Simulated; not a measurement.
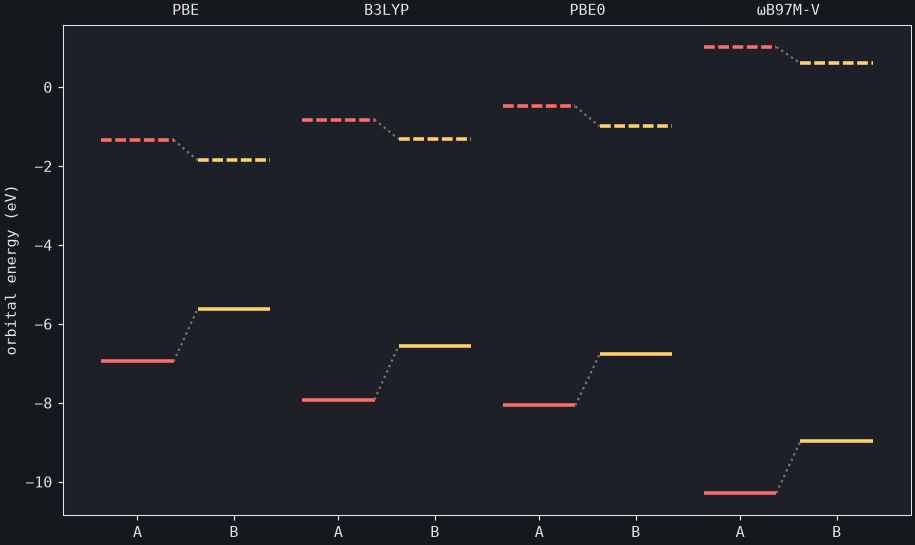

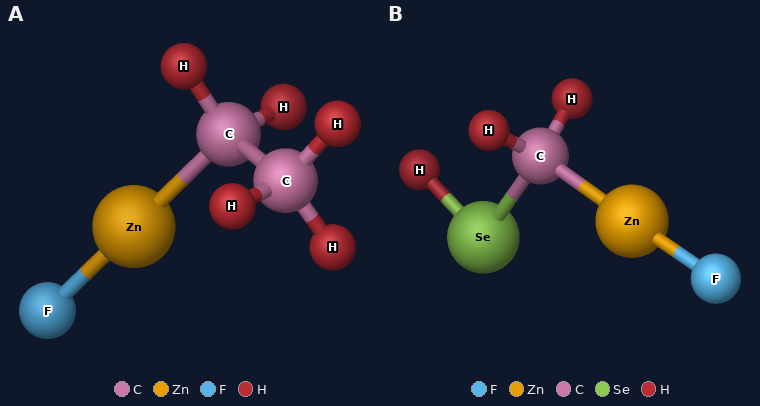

One change: A, C₂H₅FZn (SMILES C[CH2][Zn][F]), becomes B, CH₃FSeZn (SMILES [F][Zn][CH2][SeH]). CH₃ on C is replaced by SeH. HOMO (solid) and LUMO (dashed) computed in def2-TZVPP at PBE0-D4/def2-TZVP geometries, both minima by their frequencies, gas phase. Empty levels above zero depend strongly on the basis.

What does the change do to HOMO and LUMO?

PBE: the HOMO rises by 1.34 eV, the LUMO falls by 0.52 eV, and the separation goes from 5.61 to 3.76 eV. B3LYP: the HOMO rises by 1.36 eV, the LUMO falls by 0.49 eV, and the separation goes from 7.09 to 5.24 eV. PBE0: the HOMO rises by 1.29 eV, the LUMO falls by 0.51 eV, and the separation goes from 7.57 to 5.78 eV. ωB97M-V: the HOMO rises by 1.31 eV, the LUMO falls by 0.42 eV, and the separation goes from 11.30 to 9.57 eV.

Do the functionals agree on the effect?

They agree on the direction for both levels; the HOMO shift lies between 1.29 and 1.36 eV and the LUMO shift between −0.52 and −0.42 eV, while the separations themselves differ by up to 5.8 eV between functionals.

Known limits of this run: one conformer of each flexible molecule.
